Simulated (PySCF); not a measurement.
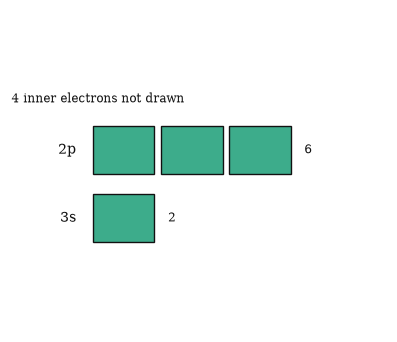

Figure 1. The outer shells of the nominal configuration: a box for each of the 2l + 1 orbitals, shaded by the share of the shell that is filled, with the electron count at the right.

# Si²⁺: atomic calculation

System: Si²⁺, configuration 1s2 2s2 2p6 3s2, multiplicity 1.
Method: unrestricted wB97M-V, aug-cc-pwCVQZ, non-relativistic, point nucleus (PySCF).

## Input file
```python
from pyscf import gto, scf, dft, mp, cc
import basis_set_exchange as bse
mol = gto.M(atom="Si 0 0 0", charge=2, spin=0, symmetry="D2h",
            basis=gto.basis.parse(bse.get_basis("aug-cc-pwCVQZ", elements=["Si"], fmt="nwchem")))
mf = dft.UKS(mol, xc="WB97M_V")
mf.irrep_nelec = {'Ag': (3, 3), 'B1u': (1, 1), 'B2u': (1, 1), 'B3u': (1, 1)}
mf.kernel()
```

The script is an equivalent of what the driver set up; the driver started from orbitals of its own, so the log can be shorter than this script's would be, and it computed the properties (radii, ⟨L²⟩, response) afterwards. It held the occupations shell by shell, which the script's counts by irreducible representation don't always enforce.

## Log (extracts)
```
damping factor = 0
level_shift factor = 0
DIIS = <class 'pyscf.scf.diis.CDIIS'>
diis_start_cycle = 1
diis_space = 10
diis_damp = 0
SCF conv_tol = 1e-09
SCF conv_tol_grad = None
number electrons alpha = 6  beta = 6
XC functionals = WB97M_V
    N. Mardirossian and M. Head-Gordon.,  J. Chem. Phys. 144, 214110 (2016)
NLC functional = WB97M_V
cycle= 1 E= -288.482353899486  delta_E= -0.00253  |g|= 0.0118  |ddm|= 0.814
cycle= 2 E= -288.482378902257  delta_E= -2.5e-05  |g|= 0.00358  |ddm|= 0.0795
cycle= 3 E= -288.482380189182  delta_E= -1.29e-06  |g|= 0.000654  |ddm|= 0.0349
cycle= 4 E= -288.482380252  delta_E= -6.28e-08  |g|= 3.06e-05  |ddm|= 0.00402
cycle= 5 E= -288.482380252559  delta_E= -5.58e-10  |g|= 2.01e-06  |ddm|= 0.000413
converged SCF energy = -288.482380252559  <S^2> = 8.8817842e-16  2S+1 = 1
```

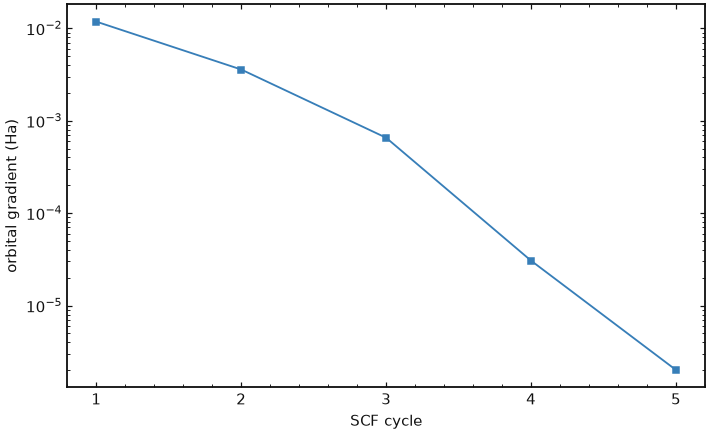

Figure 2. Convergence: orbital gradient against the SCF cycle. The residual falls at every step. It goes from 0.012 to 2.0×10⁻⁶ in 5 steps.

## Summary

```tsv
quantity	value
outcome	converged
total energy	−288.482380 hartree
kinetic energy	288.169730 hartree
SCF iterations	5
hardware	1 CPU thread, shared host
CPU time	12 s (integrals apart)
```
